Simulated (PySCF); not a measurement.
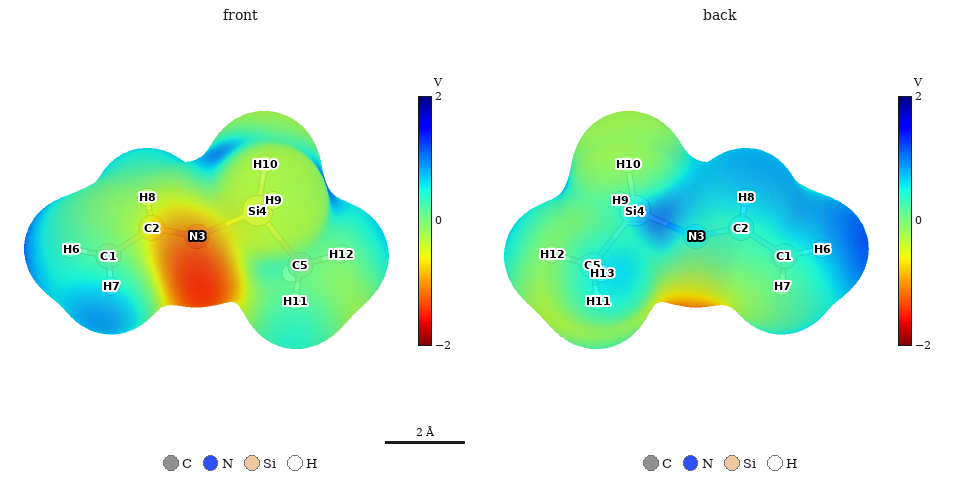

Figure 1: C3H8NSi (SMILES [CH2]/C=N/[SiH2]C) (doublet). The electrostatic potential painted on the density surface at 0.002 e/bohr³, seen from the front and from behind; red is negative and blue positive.

Geometry: GFN2-xTB.

All numbers below come from UKS B3LYP, pcH-1 on C H N Si, non-relativistic, mean-field spin-orbit, GIAO in PySCF.

```xyz
13

C     2.7359   -0.5257    0.2601
C     1.5997    0.2107    0.4684
N     0.5713    0.1222   -0.3289
Si   -0.9582    0.8410   -0.4188
C    -2.2075   -0.5730   -0.1297
H     3.5871   -0.4427    0.9113
H     2.7975   -1.1966   -0.5783
H     1.5823    0.8897    1.3274
H    -1.0527    1.2937   -1.8101
H    -1.2800    1.9386    0.5089
H    -1.9852   -1.4150   -0.7746
H    -3.2102   -0.2259   -0.3523
H    -2.1844   -0.9166    0.8989
```

**Describe the electrostatic potential map.**

The most negative region (about −1.5 V) lies over N3, the most positive (about +1.1 V) over Si4 and H6. N3 is a likely acceptor of a hydrogen bond.

The PySCF run behind this (13 atoms in its input) took 35 s of wall time on one thread of Arm Neoverse V1, with a peak memory of 0.79 GiB. The host was shared, so the time is rough.
